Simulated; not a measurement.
**Zn₄HO₄: geometry relaxation (part 1 of 3)**

The run: geometry relaxation of Zn₄HO₄ (slab, 9 atoms in the cell). Method and program: DFT PBE+D3(BJ), scalar-relativistic, plane waves, PAW, PAW set soft_1, spin-polarised.

The input holds or restrains some coordinates. Forces given for the steps count only the free coordinates. Figures and captions count atoms from 1; the log counts them from 0 in places.

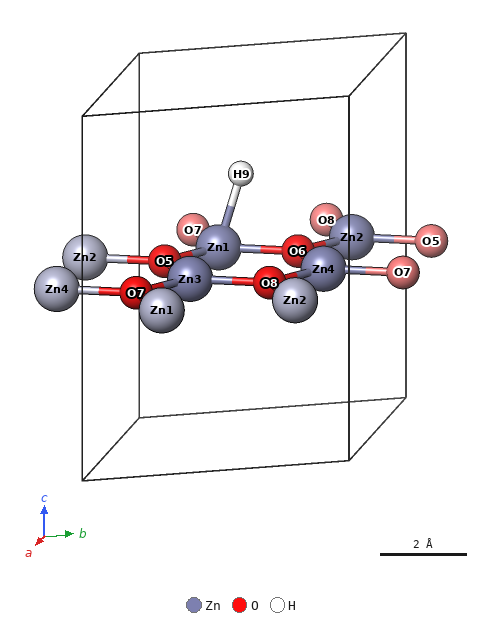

The structure as given in the input (ball-and-stick view of the cell of the calculation, with the vacuum cut short, seen slightly off an axis; neighbours outside the cell are drawn fainter; atoms are numbered from 1 in the order of the input). An atom can appear more than once, as a periodic image.

The input
```yaml
crystal:
  lattice:
    - [6.5437015268, 0.0, 0.0]
    - [-3.2718507634, 5.667011757, 0.0]
    - [0.0, 0.0, 15.5]
  atoms:
    - { symbol: Zn, position: [0.1666666667, 0.3333333333, 0.2580645161] }
    - { symbol: Zn, position: [0.1666666667, 0.8333333333, 0.2580645161] }
    - { symbol: Zn, position: [0.6666666667, 0.3333333333, 0.2580645161] }
    - { symbol: Zn, position: [0.6666666667, 0.8333333333, 0.2580645161] }
    - { symbol: O, position: [0.3333333333, 0.1666666667, 0.2580645161] }
    - { symbol: O, position: [0.3333333333, 0.6666666667, 0.2580645161] }
    - { symbol: O, position: [0.8333333333, 0.1666666667, 0.2580645161] }
    - { symbol: O, position: [0.8333333333, 0.6666666667, 0.2580645161] }
    - { symbol: H, position: [0.1666666667, 0.4166666667, 0.3692500054], spin: 1.0 }
basis:
  ecutwfc: 420
kpoints:
  mp_grid: { grid: [6, 6, 1] }
hamiltonian:
  xc: pbe
  pseudopotentials: { kind: paw, paw: { folder: soft_1 } }
  dispersion: d3bj
scf:
  occupations: { method: gaussian, width: 0.05 }
output:
  forces: true
  eigenvalues: true
  populations: true
  write_density: true
  write_potential: true
  elf: true
  volumetric_format: npy
magnetization:
  spin_polarized: true
relax:
  adjacent_minimum: "off"
  f_tol: 0.025
  max_steps: 16
  constraints: [{ sites: [0, 1, 2, 3, 4, 5, 6, 7] }, { sites: [8], fix: xy }]
efield:
  axis: 3
  dipole_correction: true
  ramp_width: 0.04
```

Hardware: 4 threads of Arm Neoverse N1, 98 GiB of memory available, shared host.

Command:
```bash
dft run input.yaml --threads 4 --pin off --max-ram 12288MiB --backend cpu --events-out ev --progress --plain --runs-dir out
```

Log
```
Engine: dft, aarch64-unknown-linux-gnu
Pseudopotentials: kind: paw
Pseudopotential: Zn, paw, valence charge 12, recommended cutoff 420 eV (normal), [file]
Pseudopotential: O, paw, valence charge 6, recommended cutoff 420 eV (normal), [file]
Pseudopotential: H, paw, valence charge 1, recommended cutoff 420 eV (normal), [file]
Functional definition: PBE
  parameter kappa = 0.804
  parameter beta = 0.06672455060314922
  exchange = pbe_x(kappa = kappa, mu = beta*pi^2/3)
  correlation = pbe_c(beta = beta)
Crystal: 9 atoms, lattice volume = 574.790 Å³
Basis set: ecut = 420 eV, 11127 PW (Γ), exchange–correlation on 90×90×216 points (8 copies of the dense FFT grid, shifted against one another)
Bands: 46, of which v1, the nominal top of the filled ones, is band 37 counted from 1 (36 counted from 0)
Symmetry: 1 space group operations
k-points: 20 of 36 (time reversal used)
Non-local potential: Zn, projectors of the file, l = 0: 2, l = 1: 2, l = 2: 3, l = 3: 1
Non-local potential: O, projectors of the file, l = 0: 2, l = 1: 2, l = 2: 1
Non-local potential: H, projectors of the file, l = 0: 2, l = 1: 1
PAW form: soft (Blöchl's): semilocal exchange-correlation on the pseudo side does not see the compensation charge
PAW one-centre angular grid: Zn, 590 points (default); XC on 64 Gauss nodes
PAW one-centre angular grid: O, 110 points (default); XC on 64 Gauss nodes
PAW one-centre angular grid: H, 110 points (default); XC on 64 Gauss nodes
Initial density: superposition of atomic densities (neutral atoms: chi_scale 0, normalization atom)
Starting moments: Σ|m| = 1 μB on 1 of 9 sites
Initial wavefunctions: pseudopotential atomic-orbital guess
Functional: x = pbe(κ = 0.804, μ = 0.2195149727645171), c = pbe(β = 0.06672455060314922)
SCF iter   1: F=—  HF=-15568.330072 eV  |F-HF|=—  |Δ(HF+E_count)|=         —  Δρ=3.48e-2 (↑3.48e-2 ↓3.34e-2)  dr2=3.04e1  dr2_m=3.12e-2  M=1.000 μB ∫|m|=1.009 μB  β_m=0.30  ethr=3.10e-3  p=-0.000 e·Å  D=-3.12e-6 V/Å  ΔV_dip=0.00 eV  dr2_dipole=1.03e-4  V_vac-E_F(+/−)=6.79/6.79 eV  ⟨swp⟩=9.1  Hψ=9510  notcnv=0  defer=4
efield: sawtooth ramp at fractional position 0.7937 (placed from the atoms, in the widest stretch of the axis that holds none; the zero of the levels goes with the place), width 0.0400; the density the first Hamiltonian is built on has a dipole p = -0.000 e·Å; the dipole correction subtracts the counter field D = -3.12e-6 V/Å, which shifts the + side's vacuum level by +0.00 eV against the − side's; the planar-averaged density in the ramp window peaks in size at 6.0e-6 e/Å³
preconditioner: auto → Resta (q_TF=auto, 1.934 Å⁻¹)  ε∞=2.3  [insulator: Δε(μ)=1.945 eV  Ē_g=11.597 eV  σ=0.050 eV  W_gap=1.00  n_scr=56 (ndim 8)  ℏωp=13.2 eV  f_vac=0.719  D(μ)=0.00/eV (n_scr^D=0)  ε∞_Penn≈2.3  vacuum switching on, ρ_ref=9.8e-3 e/Å³]
spin=Collinear: Resta preconditioning applied to the charge; magnetization (m = ρ↑ − ρ↓) channel mixes plain (no charge-response kernel on spin).
SCF iter   2: F=—  HF=-15560.686148 eV  |F-HF|=—  |Δ(HF+E_count)|=    7.64e0  Δρ=1.02e-2 (↑1.02e-2 ↓9.24e-3)  dr2=2.50e0  dr2_m=2.53e-2  M=1.000 μB ∫|m|=1.019 μB  β_m=0.30  ethr=3.10e-3  p=-0.006 e·Å  D=-1.92e-3 V/Å  ΔV_dip=0.03 eV  dr2_dipole=1.16e-3  V_vac-E_F(+/−)=5.83/5.80 eV  ⟨swp⟩=3.8  Hψ=4261  notcnv=0  defer=117  κ⁻¹=1.0e0(r=1)
SCF iter   3: F=—  HF=-15560.177629 eV  |F-HF|=—  |Δ(HF+E_count)|=   5.09e-1  Δρ=7.89e-3 (↑7.02e-3 ↓7.89e-3)  dr2=6.15e-1  dr2_m=2.11e-2  M=1.000 μB ∫|m|=1.030 μB  β_m=0.30  ethr=3.10e-3  p=-0.024 e·Å  D=-7.59e-3 V/Å  ΔV_dip=0.12 eV  dr2_dipole=1.13e-3  V_vac-E_F(+/−)=5.36/5.25 eV  ⟨swp⟩=2.6  Hψ=3084  notcnv=0  defer=127  κ⁻¹=7.9e-3(r=2)
SCF iter   4: F=—  HF=-15560.067723 eV  |F-HF|=—  |Δ(HF+E_count)|=   1.10e-1  Δρ=2.50e-3 (↑2.50e-3 ↓1.69e-3)  dr2=7.78e-2  dr2_m=1.27e-2  M=1.000 μB ∫|m|=1.033 μB  β_m=0.30  ethr=8.42e-4  p=-0.062 e·Å  D=-1.96e-2 V/Å  ΔV_dip=0.30 eV  dr2_dipole=6.05e-5  V_vac-E_F(+/−)=5.23/4.92 eV  ⟨swp⟩=3.1  Hψ=3363  notcnv=0  defer=127  κ⁻¹=1.4e-3(r=3)
SCF iter   5: F=—  HF=-15560.068310 eV  |F-HF|=—  |Δ(HF+E_count)|=   5.87e-4  Δρ=1.51e-3 (↑1.51e-3 ↓1.43e-3)  dr2=5.07e-3  dr2_m=9.44e-3  M=1.000 μB ∫|m|=1.039 μB  β_m=0.30  ethr=1.07e-4  p=-0.067 e·Å  D=-2.10e-2 V/Å  ΔV_dip=0.33 eV  dr2_dipole=1.84e-5  V_vac-E_F(+/−)=5.10/4.77 eV  ⟨swp⟩=2.9  Hψ=3269  notcnv=0  defer=127  κ⁻¹=1.1e-4(r=4)
SCF iter   6: F=—  HF=-15560.074963 eV  |F-HF|=—  |Δ(HF+E_count)|=   6.65e-3  Δρ=1.26e-3 (↑1.26e-3 ↓1.05e-3)  dr2=2.88e-3  dr2_m=6.12e-3  M=1.000 μB ∫|m|=1.044 μB  β_m=0.30  ethr=6.95e-6  p=-0.065 e·Å  D=-2.06e-2 V/Å  ΔV_dip=0.32 eV  dr2_dipole=6.63e-6  V_vac-E_F(+/−)=5.10/4.78 eV  ⟨swp⟩=2.4  Hψ=2807  notcnv=0  defer=119  κ⁻¹=1.6e-5(r=5)
SCF iter   7: F=—  HF=-15560.079615 eV  |F-HF|=—  |Δ(HF+E_count)|=   4.65e-3  Δρ=9.61e-4 (↑8.47e-4 ↓9.61e-4)  dr2=8.76e-4  dr2_m=4.14e-3  M=1.000 μB ∫|m|=1.048 μB  β_m=0.30  ethr=3.94e-6  p=-0.070 e·Å  D=-2.21e-2 V/Å  ΔV_dip=0.34 eV  dr2_dipole=1.16e-5  V_vac-E_F(+/−)=5.08/4.73 eV  ⟨swp⟩=2.0  Hψ=3332  notcnv=0  defer=119  κ⁻¹=4.2e-6(r=6)
SCF iter   8: F=—  HF=-15560.081577 eV  |F-HF|=—  |Δ(HF+E_count)|=   1.96e-3  Δρ=7.36e-4 (↑6.78e-4 ↓7.36e-4)  dr2=1.41e-4  dr2_m=2.61e-3  M=1.000 μB ∫|m|=1.051 μB  β_m=0.30  ethr=1.20e-6  p=-0.073 e·Å  D=-2.31e-2 V/Å  ΔV_dip=0.36 eV  dr2_dipole=8.23e-6  V_vac-E_F(+/−)=5.10/4.74 eV  ⟨swp⟩=2.0  Hψ=3160  notcnv=0  defer=121  κ⁻¹=5.2e-7(r=7)
SCF iter   9: F=—  HF=-15560.082831 eV  |F-HF|=—  |Δ(HF+E_count)|=   1.25e-3  Δρ=6.41e-4 (↑5.07e-4 ↓6.41e-4)  dr2=2.50e-4  dr2_m=1.72e-3  M=1.000 μB ∫|m|=1.054 μB  β_m=0.30  ethr=1.93e-7  p=-0.074 e·Å  D=-2.33e-2 V/Å  ΔV_dip=0.36 eV  dr2_dipole=1.68e-5  V_vac-E_F(+/−)=5.10/4.74 eV  ⟨swp⟩=2.0  Hψ=3183  notcnv=0  defer=121  κ⁻¹=1.3e-7(r=8)
SCF iter  10: F=—  HF=-15560.083786 eV  |F-HF|=—  |Δ(HF+E_count)|=   9.56e-4  Δρ=6.00e-4 (↑3.54e-4 ↓6.00e-4)  dr2=8.28e-4  dr2_m=1.17e-3  M=1.000 μB ∫|m|=1.056 μB  β_m=1.20  ethr=1.93e-7  p=-0.073 e·Å  D=-2.28e-2 V/Å  ΔV_dip=0.35 eV  dr2_dipole=6.04e-5  V_vac-E_F(+/−)=5.10/4.75 eV  ⟨swp⟩=2.0  Hψ=3171  notcnv=0  defer=121
Mixer restart at iter 10: flushing history
spin-set hold released at iteration 10 (site moments contracting): the magnetisation degrees of freedom join the quasi-Newton model from the next iteration; the mixer history was flushed
SCF iter  11: F=—  HF=-15560.084773 eV  |F-HF|=—  |Δ(HF+E_count)|=   9.87e-4  Δρ=1.95e-4 (↑9.90e-5 ↓1.95e-4)  dr2=8.45e-4  dr2_m=2.90e-5  M=1.000 μB ∫|m|=1.063 μB  β_m=0.36  ethr=1.93e-7  p=-0.076 e·Å  D=-2.38e-2 V/Å  ΔV_dip=0.37 eV  dr2_dipole=6.75e-5  V_vac-E_F(+/−)=5.12/4.75 eV  ⟨swp⟩=2.5  Hψ=3261  notcnv=0  defer=121
density mixer auto → msr1: gapped (density of states about μ 0.20 of a free-electron gas's, 56 screened modes)
SCF iter  12: F=—  HF=-15560.084763 eV  |F-HF|=—  |Δ(HF+E_count)|=   1.05e-5  Δρ=9.71e-5 (↑9.71e-5 ↓6.44e-5)  dr2=1.75e-4  dr2_m=7.14e-6  M=1.000 μB ∫|m|=1.064 μB  β_m=0.51  ethr=1.93e-7  p=-0.081 e·Å  D=-2.54e-2 V/Å  ΔV_dip=0.39 eV  dr2_dipole=1.02e-5  V_vac-E_F(+/−)=5.14/4.75 eV  ⟨swp⟩=2.5  Hψ=3055  notcnv=0  defer=121
SCF iter  13: F=—  HF=-15560.084892 eV  |F-HF|=—  |Δ(HF+E_count)|=   1.29e-4  Δρ=7.12e-5 (↑5.13e-5 ↓7.12e-5)  dr2=9.54e-5  dr2_m=2.69e-6  M=1.000 μB ∫|m|=1.064 μB  β_m=0.49  ethr=1.93e-7  p=-0.082 e·Å  D=-2.60e-2 V/Å  ΔV_dip=0.40 eV  dr2_dipole=2.28e-6  V_vac-E_F(+/−)=5.14/4.74 eV  ⟨swp⟩=2.0  Hψ=3156  notcnv=0  defer=121
iter 14 did not close the SCF: its close was put off for a magnetic moment that had not settled (scf_convergence_deferred on its scf_iter line)
SCF iter  14: F=-15560.084910 eV  HF=-15560.084906 eV  |F-HF|=4.65e-6  |Δ(HF+E_count)|=   1.40e-5  Δρ=2.50e-5 (↑2.50e-5 ↓1.47e-5)  dr2=4.31e-6  dr2_m=8.17e-7  M=1.000 μB ∫|m|=1.065 μB  β_m=0.57  ethr=2.14e-8  p=-0.084 e·Å  D=-2.63e-2 V/Å  ΔV_dip=0.41 eV  dr2_dipole=8.81e-8  V_vac-E_F(+/−)=5.15/4.74 eV  ⟨swp⟩=18.4  Hψ=18117  notcnv=0
iter 15 did not close the SCF: its close was put off for a magnetic moment that had not settled (scf_convergence_deferred on its scf_iter line)
SCF iter  15: F=-15560.084911 eV  HF=-15560.084912 eV  |F-HF|=1.14e-6  |Δ(HF+E_count)|=   6.42e-6  Δρ=1.23e-5 (↑1.22e-5 ↓1.23e-5)  dr2=2.04e-6  dr2_m=1.79e-7  M=1.000 μB ∫|m|=1.065 μB  β_m=0.51  ethr=5.90e-9  p=-0.084 e·Å  D=-2.65e-2 V/Å  ΔV_dip=0.41 eV  dr2_dipole=1.96e-9  V_vac-E_F(+/−)=5.15/4.74 eV  ⟨swp⟩=11.7  Hψ=15148  notcnv=0
SCF iter  16: F=-15560.084912 eV  HF=-15560.084912 eV  |F-HF|=7.73e-8  |Δ(HF+E_count)|=   9.52e-8  Δρ=4.12e-6 (↑3.52e-6 ↓4.12e-6)  dr2=8.24e-8  dr2_m=5.06e-8  M=1.000 μB ∫|m|=1.065 μB  ethr=2.79e-9  p=-0.084 e·Å  D=-2.65e-2 V/Å  ΔV_dip=0.41 eV  dr2_dipole=2.72e-10  V_vac-E_F(+/−)=5.15/4.74 eV  ⟨swp⟩=10.5  Hψ=13822  notcnv=0
SCF 1 converged in 16 iterations: F = -15560.084912 eV  dr2 = 8.24e-8
  greatest PAW one-centre occupation: 0.988 electrons in one spin orbital (limit 2), on the Zn atom at site 3 (counted from 0), in its partial waves of l = 2
relax step   1: F+E_penalty+E_count = -15560.08491226 eV  Δ(F+E_penalty+E_count) = +0.000e0 eV  max|allowed force component| = 1.088e-1 eV/Å  Δτ_max = 0.0000 Å  (16 SCF iters, dr2 threshold 1.56e-5 eV, accepted)
Initial density: handed on by an earlier stage of this run
Starting moments: Σ|m| = 1 μB on 1 of 9 sites; this step starts from the density that it was given
Initial wavefunctions: those handed on with the density
iter 1 solved again at ethr=5.40e-7 eV; its pass at ethr=3.10e-3 eV (dr2=3.94e-4 eV) is discarded
```
